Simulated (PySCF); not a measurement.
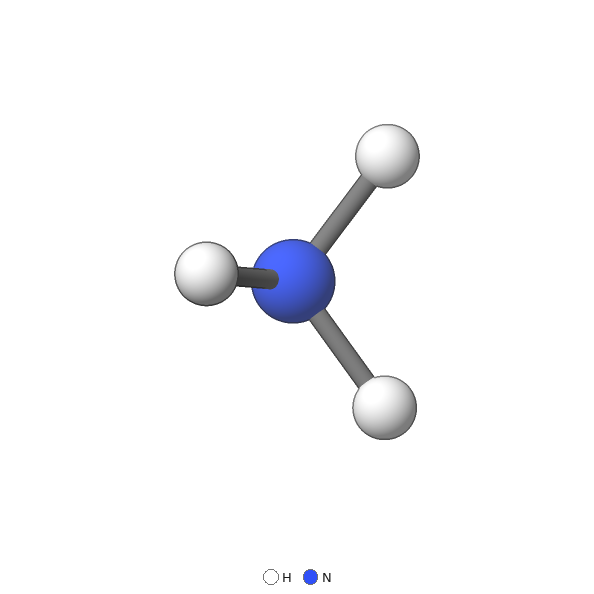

A ball-and-stick model of a molecule.

The geometry was computed by an optimisation with PBE0-D4/def2-TZVP. No frequency run is at hand to confirm it as a minimum.

What does the picture show?

The molecule is NH₃. This geometry has C3v symmetry. Coordination: 1 N trigonal pyramidal.

Timing: a run of the PBE0-D4/def2-TZVP relaxation behind this (4 atoms in its input) took 2.1 s of wall time on 4 threads of Arm Neoverse V1. The host was shared with other jobs.
